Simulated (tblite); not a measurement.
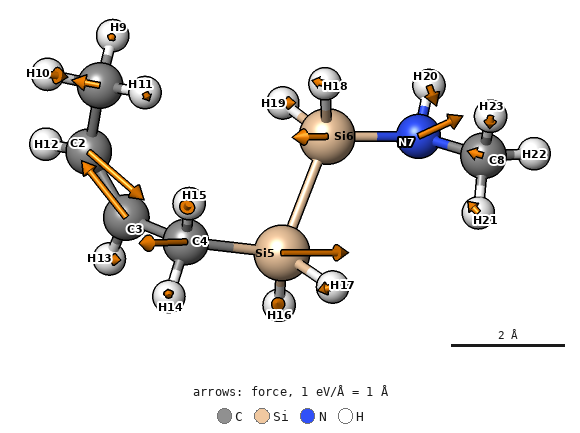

Starting geometry of C5H15NSi2 with the computed forces as orange arrows. A ball-and-stick model, seen face on.

Theory: GFN2-xTB geometry optimisation, gas phase in tblite. 

Question: Is this structure relaxed? If not, where do the atoms go?

Answer: It isn't relaxed: the largest force vector, on C atoms, is 1.41 eV/Å. The final displacements have little in common with the starting forces (cosine between the two patterns 0.11). The largest move after the best rigid fit is that of an H atom, 0.63 Å. By element the largest moves are H 0.63 Å, Si 0.36 Å, C 0.29 Å, N 0.29 Å. Among the contacts that change: C–Si 1.868 → 1.916 Å, C–C 1.349 → 1.326 Å, C–N 1.461 → 1.442 Å, C–H 1.107 → 1.090 Å. Among the angles between lasting bonds that change: Si–N–H 108.1° → 117.2°, Si–Si–N 114.6° → 106.9°, N–Si–H 105.6° → 113.2°. The energy falls by 24.2 kJ/mol in 125 geometry steps. Cost: 2.1 s on 1 thread of Arm Neoverse N1 (shared host).
